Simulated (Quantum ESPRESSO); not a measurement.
Relaxation of cell and atoms of GaF

The run: relaxation of cell and atoms of GaF (P4/mmm, 2 atoms in the cell). Method and program: Kohn-Sham DFT of a periodic cell, LDA with rVV10, SPMS 1.0 PBE (Quantum ESPRESSO 7.5).

The structure was made by swapping elements on the sites of another compound; it need not be a known phase.

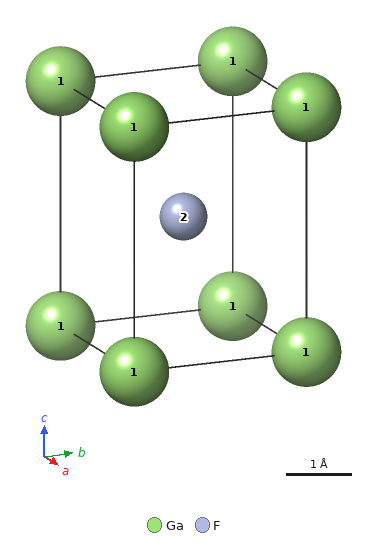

Fig. 1: The structure (ball-and-stick view of the cell of the calculation, seen slightly off an axis; atoms are numbered from 1 in the order of the input). An atom can appear more than once, as a periodic image.

### Input file
```python
import numpy as np
from ase.calculators.espresso import Espresso, EspressoProfile
from ase.io import read

atoms = read('GaF.xyz')

input_data = {
    'control': {'calculation': 'scf', 'prefix': 'pwscf', 'outdir': './tmp', 'tprnfor': True, 'tstress': True, 'disk_io': 'low', 'nstep': 30},
    'system': {'ecutwfc': 70.0, 'nbnd': 16, 'input_dft': 'sla+pw+nogx+nogc+vv10', 'occupations': 'smearing', 'smearing': 'fermi', 'degauss': 0.01},
    'electrons': {'conv_thr': 4e-10, 'electron_maxstep': 60, 'mixing_beta': 0.5},
}
pseudopotentials = {'F': '09_F_7_1.5_1.5_pbe_n_v1.0.upf', 'Ga': '31_Ga_13_1.9_2.4_pbe_n_v1.0.upf'}
profile = EspressoProfile(command='pw.x', pseudo_dir='pseudo')
dft = Espresso(profile=profile, input_data=input_data, pseudopotentials=pseudopotentials, kpts=(5, 5, 4), koffset=(0, 0, 0))
atoms.calc = dft

from ase.optimize import FIRE
from ase.filters import FrechetCellFilter
done = FIRE(FrechetCellFilter(atoms), trajectory='opt.traj').run(fmax=0.02, steps=30)
print('converged', done)
print('cell (A)', np.round(atoms.cell.cellpar(), 5))
print(f'energy {atoms.get_potential_energy():.8f} eV')
print('forces (eV/A)')
print(np.round(atoms.get_forces(), 6))
print('stress (eV/A^3, Voigt)')
print(np.round(atoms.get_stress(), 8))
print(f'Fermi level {dft.get_fermi_level():.4f} eV')
```

### File GaF.xyz
```
2
Lattice="2.8876551000 0.0000000000 0.0000000000 0.0000000000 2.8876551000 0.0000000000 0.0000000000 0.0000000000 3.9161309000" Properties=species:S:1:pos:R:3 pbc="T T T"
Ga     0.0000000000      0.0000000000      0.0000000000
F      1.4438275500      1.4438275500      1.9580654500
```

Hardware: 1 thread of Intel Xeon (Sapphire Rapids), 16 GiB of memory available, shared host.

Command:
```bash
OMP_NUM_THREADS=1 python run.py
```

### Output
```
subprocess.CalledProcessError: Command '['pw.x', '-in', 'espresso.pwi']' returned non-zero exit status 1.
```

### What the run reported

```json
{"quantity": "outcome", "value": "refused by the program"}
{"quantity": "space group (tolerance 0.01 Å)", "value": "P4/mmm (123)"}
```

### What went wrong

Some settings of this run were drawn to be unusual or wrong (occupations set to smearing; smearing set to fermi; degauss set to 0.01). The program refused the input: “set_occupations (1): smearing fermi unknown”

Cost: the Quantum ESPRESSO run behind this (2 atoms in its input) lasted 0.5 s of wall time on one thread of Intel Xeon Platinum 8488C (Sapphire Rapids). The machine was shared with other jobs, which can slow a run.
